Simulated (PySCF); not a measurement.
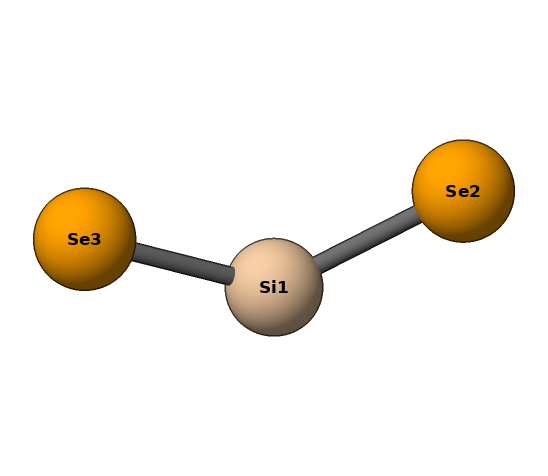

The questions are on Mulliken spin populations. The species has charge −1 and is a spin doublet. The computed structure is the end point of a B3LYP/def2-SVPD optimisation. Level of theory: UKS-based B3LYP, Si def2-SVPD, Se def2-SVPD; non-relativistic; density fitting (PySCF 2.14.0).

List the Mulliken spin populations.

| atom | value (e) |
| --- | --- |
| Si1 | 0.51 |
| Se2 | 0.24 |
| Se3 | 0.24 |

Mulliken values depend strongly on the basis set.

Run time: the PySCF run behind this (3 atoms in its input) took 32 s (wall time) on 4 threads (processor not recorded).
